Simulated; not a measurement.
# P24 sheet: levels of theory, part 2 of 2

The task, for P24 sheet: compare levels of theory; the runs are relaxing the atoms and single point.

DFT PBE+D3(BJ), scalar-relativistic, plane waves, PAW, and further levels as typed in the inputs.

### Step 3. Single point: LDA

It takes the final geometry of step 2.

Input file input.yaml:

```yaml
crystal:
  lattice:
    - [3.3136, 0.0, 0.0]
    - [0.0, 4.3763, 0.0]
    - [0.0, 0.0, 80.4516121598]
  atoms:
    - { symbol: P, position: [0.0, 0.0795935256, 0.1303564428] }
    - { symbol: P, position: [0.0, 0.919596684, 0.1037878117] }
    - { symbol: P, position: [0.5, 0.580403316, 0.1037878117] }
    - { symbol: P, position: [0.5, 0.4204064744, 0.1303564428] }
    - { symbol: P, position: [0.5, 0.0795126992, 0.1937265835] }
    - { symbol: P, position: [0.5, 0.9203775343, 0.1671009743] }
    - { symbol: P, position: [0.0, 0.5796224657, 0.1671009743] }
    - { symbol: P, position: [0.0, 0.4204873008, 0.1937265835] }
    - { symbol: P, position: [0.0, 0.079472447, 0.2571179756] }
    - { symbol: P, position: [0.0, 0.9205158957, 0.2304863851] }
    - { symbol: P, position: [0.5, 0.5794841043, 0.2304863851] }
    - { symbol: P, position: [0.5, 0.420527553, 0.2571179756] }
    - { symbol: P, position: [0.5, 0.0794841043, 0.320475925] }
    - { symbol: P, position: [0.5, 0.920527553, 0.2938443344] }
    - { symbol: P, position: [0.0, 0.579472447, 0.2938443344] }
    - { symbol: P, position: [0.0, 0.4205158957, 0.320475925] }
    - { symbol: P, position: [0.0, 0.0796224657, 0.3838613357] }
    - { symbol: P, position: [0.0, 0.9204873008, 0.3572357265] }
    - { symbol: P, position: [0.5, 0.5795126992, 0.3572357265] }
    - { symbol: P, position: [0.5, 0.4203775343, 0.3838613357] }
    - { symbol: P, position: [0.5, 0.080403316, 0.4471744983] }
    - { symbol: P, position: [0.5, 0.9204064744, 0.4206058672] }
    - { symbol: P, position: [0.0, 0.5795935256, 0.4206058672] }
    - { symbol: P, position: [0.0, 0.419596684, 0.4471744983] }
  periodic: [true, true, false]
scf:
  occupations: { method: gaussian, width: 0.01 }
  n_extra_bands: 6
output:
  eigenvalues: true
  eigenstates: { kpoints: [[0.0, 0.0, 0.0]], top_band: c7, e_range: [-3.5, 4] }
kpoints:
  mp_grid: { grid: [12, 9, 1] }
hamiltonian:
  xc: lda
```

Launch:

```console
$ dft run input.yaml --threads 8 --pin off --max-ram 24576MiB --backend cpu --events-out ev --progress --plain --runs-dir out
```

What it wrote, cut to the lines that bear on the results:

```text
[...]
NSCF: frozen V_eff on 1 k-points
SCF converged after 9 iterations
Free energy (F): -17422.453080 eV
[...]
E sigma→0 (E₀):  -17422.453045 eV
Entropy (-TS):   -0.000069 eV (-0.003 meV/atom)
Fermi energy:    -4.651931 eV
[...]
--- Band table (eV; the first three rows and the last of 35) ---
[...]
```

It took 14 s on 8 threads of AMD EPYC 9R45 (Zen 5), shared host; peak memory 5.2 GiB.

### Step 4. Single point: PBE

It takes the final geometry of step 2.

Changes to input.yaml since step 3:

```diff
@@ -40,2 +40,2 @@
 hamiltonian:
-  xc: lda
+  xc: pbe
```

Launch:

```console
$ dft run input.yaml --threads 8 --pin off --max-ram 24576MiB --backend cpu --events-out ev --progress --plain --runs-dir out
```

What it wrote, cut to the lines that bear on the results:

```text
Warning: RAYON_NUM_THREADS=8 ignored (pool sized by the plan → 8); use --threads N
scf.n_extra_bands = 6 over 60 filled bands (N_el = 120.0): the run solves 66 bands
[...]
[... 3 set-up lines as earlier in the session ...]
[...]
Crystal: 24 atoms, lattice volume = 1166.654 Å³
Basis set: ecut = 420 eV, 22953 PW (Γ)
Bands: 66, of which v1, the nominal top of the filled ones, is band 60 counted from 1 (59 counted from 0)
[... 2 set-up lines as earlier in the session ...]
k-points: 35 of 108
[...]
SCF iter   1: F=—  HF=-18135.760245 eV  |F-HF|=—  |Δ(HF+E_count)|=         —  Δρ=1.37e-3  dr2=1.92e-1  ethr=1.77e-3  ⟨swp⟩=15.3  Hψ=18671  notcnv=0
[...]
SCF iter   9: F=-18135.748549 eV  HF=-18135.748549 eV  |F-HF|=2.07e-9  |Δ(HF+E_count)|=   9.08e-8  Δρ=1.83e-6  dr2=4.68e-8  ethr=8.33e-11  ⟨swp⟩=14.7  Hψ=9274  notcnv=0
[...]
NSCF: frozen V_eff on 1 k-points
SCF converged after 9 iterations
Free energy (F): -18135.748549 eV
[...]
E sigma→0 (E₀):  -18135.748543 eV
Entropy (-TS):   -0.000012 eV (-0.000 meV/atom)
Fermi energy:    -4.415849 eV
[...]
--- Band table (eV; the first three rows and the last of 35) ---
[...]
```

Wall time 13 s (8 threads of AMD EPYC 9R45 (Zen 5), shared host); peak memory 5.2 GiB.

### Step 5. Single point: r2SCAN

It takes the final geometry of step 2.

Changes to input.yaml since step 4:

```diff
@@ -37,2 +37,6 @@
   eigenstates: { kpoints: [[0.0, 0.0, 0.0]], top_band: c7, e_range: [-3.5, 4] }
+  write_density: true
+  write_potential: true
+  elf: true
+  volumetric_format: npy
 kpoints:
@@ -40,2 +44,2 @@
 hamiltonian:
-  xc: pbe
+  xc: r2scan
```

Launch:

```console
$ dft run input.yaml --threads 8 --pin off --max-ram 24576MiB --backend cpu --events-out ev --progress --plain --runs-dir out
```

What it wrote, cut to the lines that bear on the results:

```text
Warning: RAYON_NUM_THREADS=8 ignored (pool sized by the plan → 8); use --threads N
scf.n_extra_bands = 6 over 60 filled bands (N_el = 120.0): the run solves 66 bands
[...]
[... 1 set-up line as earlier in the session ...]
Pseudopotential: P, paw, valence charge 5, recommended cutoff 500 eV (meta_gga), P.paw
Functional definition: r2SCAN
[...]
Crystal: 24 atoms, lattice volume = 1166.654 Å³
Basis set: ecut = 500 eV, 29171 PW (Γ), exchange–correlation on 100×128×2400 points (64 copies of the dense FFT grid, shifted against one another)
Bands: 66, of which v1, the nominal top of the filled ones, is band 60 counted from 1 (59 counted from 0)
[... 2 set-up lines as earlier in the session ...]
k-points: 35 of 108
[...]
SCF iter   1: F=—  HF=-18219.097067 eV  |F-HF|=—  |Δ(HF+E_count)|=         —  Δρ=2.85e-3  dr2=2.63e-1  dr2_τ=1.89e-1  ethr=1.77e-3  ⟨swp⟩=14.9  Hψ=18721  notcnv=0
[...]
SCF iter  10: F=-18219.297358 eV  HF=-18219.297358 eV  |F-HF|=1.92e-8  |Δ(HF+E_count)|=   6.61e-8  Δρ=1.29e-6  dr2=4.75e-8  dr2_τ=6.92e-10  ethr=8.33e-11  ⟨swp⟩=14.0  Hψ=11829  notcnv=0
[...]
NSCF: frozen V_eff on 1 k-points
WARN: The output density's exchange-correlation potential varies sharply where the density is thin. Do not read a vacuum level from v_tot or v_xc, or from such a field of the output density. On a cell that repeats whose density bears no net charge and no dipole along the vacuum's axis use [...]
SCF converged after 10 iterations
Free energy (F): -18219.297358 eV
[...]
E sigma→0 (E₀):  -18219.297228 eV
Entropy (-TS):   -0.000260 eV (-0.011 meV/atom)
Fermi energy:    -4.424505 eV
[...]
--- Band table (eV; the first three rows and the last of 35) ---
[...]
```

It took 31 s on 8 threads of AMD EPYC 9R45 (Zen 5), shared host; peak memory 9.1 GiB.

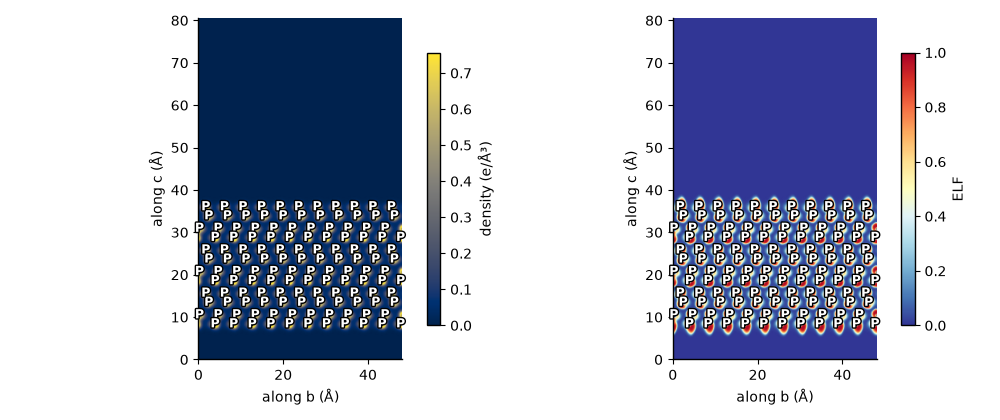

Density (left) and ELF (right) in a lattice plane of the grid's cell (edges 4.38 and 80.45 Å, at 0.000 of the third edge), which holds P. Only atoms in the plane are labelled. Both are smooth fields of the valence electrons: close to the nuclei they are not physical.

The highest ELF values outside the cores: 0.98 beside P, off the lines to its neighbours, 0.9 Å from P; 0.90 on the P–P line, 1.0 Å from P.

### Step 6. Single point: HSE06, mesh 8×6×1

It takes the final geometry of step 2.

Changes to input.yaml since step 5:

```diff
@@ -37,9 +37,5 @@
   eigenstates: { kpoints: [[0.0, 0.0, 0.0]], top_band: c7, e_range: [-3.5, 4] }
-  write_density: true
-  write_potential: true
-  elf: true
-  volumetric_format: npy
 kpoints:
-  mp_grid: { grid: [12, 9, 1] }
+  mp_grid: { grid: [8, 6, 1] }
 hamiltonian:
-  xc: r2scan
+  xc: hse06
```

Launch:

```console
$ dft run input.yaml --threads 8 --pin off --max-ram 24576MiB --backend cpu --events-out ev --progress --plain --runs-dir out
```

What it wrote, cut to the lines that bear on the results:

```text
Warning: RAYON_NUM_THREADS=8 ignored (pool sized by the plan → 8); use --threads N
scf.n_extra_bands = 6 over 60 filled bands (N_el = 120.0): the run solves 66 bands
[...]
[... 2 set-up lines as earlier in the session ...]
Functional definition: HSE06
[...]
Crystal: 24 atoms, lattice volume = 1166.654 Å³
Basis set: ecut = 420 eV, 22953 PW (Γ)
Bands: 66, of which v1, the nominal top of the filled ones, is band 60 counted from 1 (59 counted from 0)
[... 2 set-up lines as earlier in the session ...]
k-points: 20 of 48
[...]
SCF iter   1: F=—  HF=-18135.687520 eV  |F-HF|=—  |Δ(HF+E_count)|=         —  Δρ=1.50e-3  dr2=2.16e-1  ethr=1.77e-3  ⟨swp⟩=10.8  Hψ=7779  notcnv=1
[...]
Frozen-core exchange: fock
[...]
SCF 2 stopped early in 9 iterations: F = -18146.434976 eV  dr2 = 2.46e-5
hybrid outer 1: dexx = +1.013e-1 eV, tail = 2.21e-4 eV
[...]
Frozen-core exchange: fock
[...]
SCF iter   6: F=-18146.435686 eV  HF=-18146.435686 eV  |F-HF|=3.09e-8  |Δ(HF+E_count)|=   2.76e-7  Δρ=1.64e-6  dr2=4.50e-8  ethr=3.43e-10  ⟨swp⟩=4.5  Hψ=3157  notcnv=0
[...]
hybrid outer 2: dexx = +6.426e-5 eV, tail = 1.10e-7 eV, Δε = 2.74e-3 eV (about 6.10e-5 eV left of the loop's levels)
NSCF: frozen V_eff on 1 k-points
hybrid SCF converged: 2 outer / 15 inner (+20 warm-up), last move |dexx| = 6.43e-5 eV, tail = 1.10e-7 eV
Stability not checked: this state was not tested for a lower state beside it, because the functional holds exact exchange (a hybrid, or Hartree-Fock), whose exchange loop this test does not read (fock_operator; see scf.lower_state_search)
Free energy (F): -18146.435686 eV
Frozen-core exchange: fock
[...]
E sigma→0 (E₀):  -18146.435686 eV
Fermi energy:    -4.320755 eV
[...]
--- Band table (eV; the first three rows and the last of 20) ---
[...]
  the weakly bound empty levels are not read free of the cell's end (exact_exchange)
```

It took 29 min on 8 threads of AMD EPYC 9R45 (Zen 5), shared host; peak memory 20 GiB.

### Step 7. Summary of results

The summary covers parts 1 to 2.

| step | level | k mesh | energy (eV) | gap on the mesh (eV) | time |
| --- | --- | --- | --- | --- | --- |
| 2 | PBE+D3(BJ) | 12×9×1 | -18144.290 | 0.00 | 99 s |
| 3 | LDA | 12×9×1 | -17422.453 | 0.00 | 14 s |
| 4 | PBE | 12×9×1 | -18135.749 | 0.00 | 13 s |
| 5 | r2SCAN | 12×9×1 | -18219.297 | 0.00 | 31 s |
| 6 | HSE06 | 8×6×1 | -18146.436 | 0.27 | 29 min |

Totals of different systems or levels have different zeros; only balanced differences at one level mean anything.

What this shows: The rows set the runs side by side; convergence of the settings was not tested in this session.
